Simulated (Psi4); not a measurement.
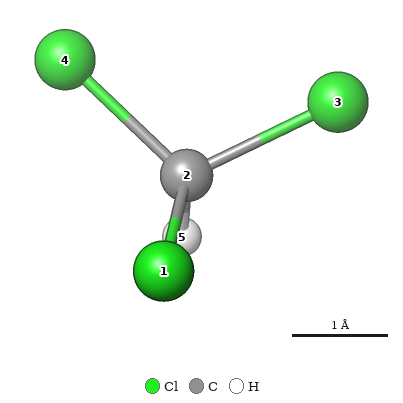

**Figure 1.** The structure as given in the input (ball-and-stick view, seen at a tilt; atoms are numbered from 1 in the order of the input). Bond lengths as drawn: C–Cl 1.77 Å and C–H 1.09 Å.

# CHCl$_{3}$: geometry relaxation (part 1 of 3)

CHCl$_{3}$ (chloroform), computed with r2SCAN/cc-pVDZ, RKS, dispersion D4 (Psi4 1.11).

The geometry comes from this level: MMFF94 from SMILES.

## The input (calc.py)
```python
import psi4
from rdkit import Chem
from rdkit.Chem import AllChem

psi4.set_memory('1600 MB')
psi4.set_num_threads(1)
psi4.set_output_file('output.dat', False)

rd = Chem.AddHs(Chem.MolFromSmiles('ClC(Cl)Cl'))
AllChem.EmbedMolecule(rd, randomSeed=204)
AllChem.MMFFOptimizeMolecule(rd, maxIters=2000)
atoms = '\n'.join(Chem.MolToXYZBlock(rd).splitlines()[2:])
geom = psi4.geometry('0 1\n' + atoms + '\nsymmetry c1')

options = {'reference': 'rks', 'geom_maxiter': 60}
psi4.set_options(options)

e = psi4.optimize('r2scan-d4/cc-pVDZ')
print(f'r2scan-d4/cc-pVDZ energy: {e:.10f} Eh')
print(geom.to_string(dtype='xyz', units='Angstrom'))
```

Run as:
```bash
python calc.py
```

## Log
```
Psi4 1.11 release

gradient() will perform analytic gradient computation.

   => Loading Basis Set <=

    Name: CC-PVDZ
    Role: ORBITAL
    Keyword: BASIS

   => R2SCAN-D4(BJ,EEQ)ATM: Empirical Dispersion <=

        a1 =       0.515592
        a2 =       5.773429
       alp =      16.000000
        s6 =       1.000000
        s8 =       0.601875
        s9 =       1.000000
        ga =       3.000000
        gc =       2.000000
        wf =       6.000000

         ---------------------------------------------------------
                                   SCF
                              RKS Reference
                        1 Threads,   1525 MiB Core
         ---------------------------------------------------------

  ==> Geometry <==

    Molecular point group: c1
    Full point group: C1

    Geometry (in Angstrom), charge = 0, multiplicity = 1:

       Center              X                  Y                   Z               Mass
    ------------   -----------------  -----------------  -----------------  -----------------
         CL          -0.922824759205    -1.401677441911    -0.129795522709    34.968852682000
         C           -0.003163759205    -0.018351441911     0.486182477291    12.000000000000
         CL          -0.755135759205     1.504181558089    -0.019016522709    34.968852682000
         CL           1.679342240795    -0.094489441911    -0.063518522709    34.968852682000
         H           -0.010271759205    -0.059580441911     1.578415477291     1.007825032230

  Running in c1 symmetry.

  Rotational constants: A =      0.10930  B =      0.10930  C =      0.05682 [cm^-1]
  Rotational constants: A =   3276.86317  B =   3276.86039  C =   1703.39051 [MHz]
  Nuclear repulsion =  263.267970682622376

  Charge       = 0
  Multiplicity = 1
  Electrons    = 58
  Nalpha       = 29
  Nbeta        = 29

  ==> Algorithm <==

  SCF Algorithm Type is DF.
  DIIS enabled.
  MOM disabled.
  Fractional occupation disabled.
  Guess Type is SAD.
  Energy threshold   = 1.00e-08
  Density threshold  = 1.00e-08
  Integral threshold = 1.00e-12

  ==> Primary Basis <==

  Basis Set: CC-PVDZ
    Blend: CC-PVDZ
    Number of shells: 33
    Number of basis functions: 73
    Number of Cartesian functions: 77
    Spherical Harmonics?: true
    Max angular momentum: 2

  ==> DFT Potential <==

   => LibXC <=

    Version 7.1.2

   => Composite Functional: R2SCAN-D4BJEEQATM <=

    r2SCAN Meta-GGA XC Functional  (0.1021/acs.jpclett.0c02405)

    Deriv               =              1
    GGA                 =           TRUE
    Meta                =           TRUE

    Exchange Hybrid     =          FALSE
    MP2 Hybrid          =          FALSE

   => Exchange Functionals <=

    1.0000   XC_MGGA_X_R2SCAN

   => Correlation Functionals <=

    1.0000   XC_MGGA_C_R2SCAN

   => LibXC Density Thresholds  <==

    XC_MGGA_C_R2SCAN:  1.00E-15
    XC_MGGA_X_R2SCAN:  1.00E-11

   => Molecular Quadrature <=

    Radial Scheme          =       TREUTLER
    Pruning Scheme         =           NONE
    Nuclear Scheme         =       TREUTLER

    Blocking Scheme        =         OCTREE
    BS radius alpha        =              1
    Pruning alpha          =              1
    Radial Points          =             75
    Spherical Points       =            302
    Total Points           =         103784
    Total Blocks           =            850
    Max Points             =            256
    Max Functions          =             73
    Weights Tolerance      =       1.00E-15

   => Loading Basis Set <=

    Name: (CC-PVDZ AUX)
    Role: JKFIT
    Keyword: DF_BASIS_SCF

  ==> Integral Setup <==

  DFHelper Memory: AOs need 0.019 GiB; user supplied 0.601 GiB.
  SCF_SUBTYPE=INCORE selected. In-core MEM_DF algorithm will be used.
  Using in-core AOs.

  ==> MemDFJK: Density-Fitted J/K Matrices <==

    J tasked:                   Yes
    K tasked:                    No
    wK tasked:                   No
    Memory [MiB]:               615
    Algorithm:                 Core
    Schwarz Cutoff:           1E-12
    Mask sparsity (%):       0.0000
    Fitting Condition:        1E-10

   => Auxiliary Basis Set <=

  Basis Set: (CC-PVDZ AUX)
    Blend: CC-PVDZ-JKFIT
    Number of shells: 141
    Number of basis functions: 429
    Number of Cartesian functions: 496
    Spherical Harmonics?: true
    Max angular momentum: 3

  Cached 100.0% of DFT collocation blocks in 0.516 [GiB].

  Minimum eigenvalue in the overlap matrix is 1.0903121029E-02.
  Reciprocal condition number of the overlap matrix is 2.6495274640E-03.
    Using symmetric orthogonalization.

  ==> Pre-Iterations <==

  SCF Guess: Superposition of Atomic Densities via on-the-fly atomic UHF (no occupation information).

   -------------------------
    Irrep   Nso     Nmo
   -------------------------
     A         73      73
   -------------------------
    Total      73      73
   -------------------------

  ==> Iterations <==

                           Total Energy        Delta E     RMS |[F,P]|

   @DF-RKS iter SAD: -1419.21148684198397   -1.41921e+03   0.00000e+00
   @DF-RKS iter   1: -1419.15342854753817    5.80583e-02   3.84016e-03 ADIIS/DIIS
   @DF-RKS iter   2: -1419.12051473994143    3.29138e-02   5.16944e-03 ADIIS/DIIS
   @DF-RKS iter   3: -1419.19130305241220   -7.07883e-02   1.48898e-03 ADIIS/DIIS
   @DF-RKS iter   4: -1419.19714295311587   -5.83990e-03   1.32272e-04 ADIIS/DIIS
   @DF-RKS iter   5: -1419.19719284819598   -4.98951e-05   2.71757e-05 DIIS
   @DF-RKS iter   6: -1419.19719486483973   -2.01664e-06   5.38100e-06 DIIS
   @DF-RKS iter   7: -1419.19719495256504   -8.77253e-08   1.01532e-06 DIIS
   @DF-RKS iter   8: -1419.19719495546383   -2.89879e-09   2.62518e-07 DIIS
   @DF-RKS iter   9: -1419.19719495569097   -2.27146e-10   1.26543e-08 DIIS
   @DF-RKS iter  10: -1419.19719495569097    0.00000e+00   1.28959e-09 DIIS
  Energy and wave function converged.

  ==> Post-Iterations <==

   Electrons on quadrature grid:
      Ntotal   =   57.9999986769 ; deviation = -1.323e-06

    Orbital Energies [Eh]
    ---------------------

    Doubly Occupied:

       1A   -101.230194     2A   -101.230192     3A   -101.230190
       4A    -10.231970     5A     -9.394097     6A     -9.394095
       7A     -9.394039     8A     -7.140116     9A     -7.140114
      10A     -7.140111    11A     -7.128658    12A     -7.128656
      13A     -7.128655    14A     -7.128522    15A     -7.128517
      16A     -7.128516    17A     -0.916478    18A     -0.808638
      19A     -0.808636    20A     -0.623150    21A     -0.484849
      22A     -0.455701    23A     -0.455700    24A     -0.331679
      25A     -0.331677    26A     -0.302734    27A     -0.302733
      28A     -0.300615    29A     -0.284263

    Virtual:

      30A     -0.061199    31A     -0.011377    32A     -0.011375
      33A      0.060736    34A      0.374975    35A      0.374981
      36A      0.389174    37A      0.477668    38A      0.477669
      39A      0.491756    40A      0.495278    41A      0.508555
      42A      0.508559    43A      0.517207    44A      0.534360
      45A      0.534367    46A      0.555315    47A      0.555319
      48A      0.558569    49A      0.630171    50A      0.664906
      51A      0.664911    52A      0.684571    53A      0.699814
      54A      0.699816    55A      0.710612    56A      0.756270
      57A      0.756277    58A      0.822588    59A      0.895689
      60A      0.895698    61A      0.969393    62A      1.139303
      63A      1.142350    64A      1.142358    65A      1.342446
      66A      1.342460    67A      1.426500    68A      1.681079
      69A      1.723484    70A      1.723491    71A      1.856213
      72A      1.856223    73A      2.423823

    Final Occupation by Irrep:
              A
    DOCC [    29 ]
    NA   [    29 ]
    NB   [    29 ]

  @DF-RKS Final Energy: -1419.19719495569097

   => Energetics <=

    Nuclear Repulsion Energy =            263.2679706826223764
    One-Electron Energy =               -2482.1672804819527300
    Two-Electron Energy =                 890.1382764088548356
    DFT Exchange-Correlation Energy =     -90.4349552239624330
    Empirical Dispersion Energy =          -0.0012063412531402
    VV10 Nonlocal Energy =                  0.0000000000000000
    Total Energy =                      -1419.1971949556909749

Computation Completed

Properties will be evaluated at   0.000000,   0.000000,   0.000000 [a0]

Properties computed using the SCF density matrix

 Multipole Moments:

 ------------------------------------------------------------------------------------
     Multipole            Electronic (a.u.)      Nuclear  (a.u.)        Total (a.u.)
 ------------------------------------------------------------------------------------

 L = 1.  Multiply by 2.5417464519 to convert [e a0] to [Debye]
 Dipole X            :          0.0078542           -0.0108943           -0.0030402
 Dipole Y            :          0.0455968           -0.0631917           -0.0175949
 Dipole Z            :         -1.2084887            1.6740908            0.4656020
 Magnitude           :                                                    0.4659443

 ------------------------------------------------------------------------------------

	total time  =          7 seconds =       0.12 minutes

         ------------------------------------------------------------
                                   SCF GRAD
         ------------------------------------------------------------

  ==> Geometry <==

    Molecular point group: c1
    Full point group: C1

    Geometry (in Angstrom), charge = 0, multiplicity = 1:

       Center              X                  Y                   Z               Mass
    ------------   -----------------  -----------------  -----------------  -----------------
         CL          -0.922824759205    -1.401677441911    -0.129795522709    34.968852682000
         C           -0.003163759205    -0.018351441911     0.486182477291    12.000000000000
         CL          -0.755135759205     1.504181558089    -0.019016522709    34.968852682000
         CL           1.679342240795    -0.094489441911    -0.063518522709    34.968852682000
         H           -0.010271759205    -0.059580441911     1.578415477291     1.007825032230

  Nuclear repulsion =  263.267970682622376

  ==> Basis Set <==

  Basis Set: CC-PVDZ
    Blend: CC-PVDZ
    Number of shells: 33
    Number of basis functions: 73
    Number of Cartesian functions: 77
    Spherical Harmonics?: true
    Max angular momentum: 2

  ==> DFJKGrad: Density-Fitted SCF Gradients <==

    Gradient:                    1
    J tasked:                  Yes
    K tasked:                   No
    wK tasked:                  No
    Integrals threads:           1
    Memory [MiB]:             1144
    Schwarz Cutoff:          1E-12
    Fitting Condition:       1E-10

   => Auxiliary Basis Set <=

  Basis Set: (CC-PVDZ AUX)
    Blend: CC-PVDZ-JKFIT
    Number of shells: 141
    Number of basis functions: 429
    Number of Cartesian functions: 496
    Spherical Harmonics?: true
    Max angular momentum: 3

   => Molecular Quadrature <=

    Radial Scheme          =       TREUTLER
    Pruning Scheme         =           NONE
    Nuclear Scheme         =       TREUTLER

    Blocking Scheme        =         OCTREE
    BS radius alpha        =              1
    Pruning alpha          =              1
    Radial Points          =             75
    Spherical Points       =            302
    Total Points           =         103784
    Total Blocks           =            850
    Max Points             =            256
    Max Functions          =             73
    Weights Tolerance      =       1.00E-15

  -Total Gradient:
     Atom            X                  Y                   Z
    ------   -----------------  -----------------  -----------------
       1        0.004125788243     0.006270903504     0.000754620157
       2        0.000005785742    -0.000083762726     0.001206758155
       3        0.003359585576    -0.006727383089     0.000260427264
       4       -0.007521281564     0.000419397953     0.000442867828
       5        0.000009231657     0.000055415167    -0.001460153661

	total time  =          1 seconds =       0.02 minutes

    			-----------------------------------------

    			 OPTKING 3.0: for geometry optimizations

    			        with contributions from

    			-----------------------------------------

	                            ===> Fragment 1 <==

	 Z (Atomic Numbers)          Masses                          Geom
	      17.000000            34.968853         -1.74388606 -2.64878648 -0.24527799
	       6.000000            12.000000         -0.00597864 -0.03467920  0.91875173
	      17.000000            34.968853         -1.42699977  2.84249119 -0.03593602
	      17.000000            34.968853          3.17349691 -0.17855917 -0.12003261
	       1.000000             1.007825         -0.01941081 -0.11259072  2.98277296

	 - Coordinate -           - BOHR/RAD -       - ANG/DEG -
	 R(1,2)           =         3.347961           1.771665
	 R(2,3)           =         3.347960           1.771664
	 R(2,4)           =         3.347960           1.771664
	 R(2,5)           =         2.065535           1.093034
	 B(1,2,3)         =         1.930011         110.581471
	 B(1,2,4)         =         1.930010         110.581452
	 B(1,2,5)         =         1.890832         108.336721
	 B(3,2,4)         =         1.930012         110.581533
	 B(3,2,5)         =         1.890833         108.336760
	 B(4,2,5)         =         1.890833         108.336736
	 O(1,2,3,4)       =         0.905399          51.875558
	 O(1,2,3,5)       =        -0.965006         -55.290764
	 O(1,2,4,5)       =         0.965006          55.290794
	 O(3,2,1,4)       =        -0.905399         -51.875520
	 O(3,2,1,5)       =         0.965006          55.290746
	 O(3,2,4,5)       =        -0.965004         -55.290676
	 O(4,2,1,3)       =         0.905399          51.875528
	 O(4,2,1,5)       =        -0.965006         -55.290787
	 O(4,2,3,5)       =         0.965005          55.290688
	 O(5,2,1,3)       =        -0.985434         -56.461207
	 O(5,2,1,4)       =         0.985435          56.461241
	 O(5,2,3,4)       =        -0.985433         -56.461163
```

Timing: the Psi4 run behind this (5 atoms in its input) needed 20 s of wall time on one thread of AMD EPYC 9R45 (Zen 5). The host was shared, so the time is rough.
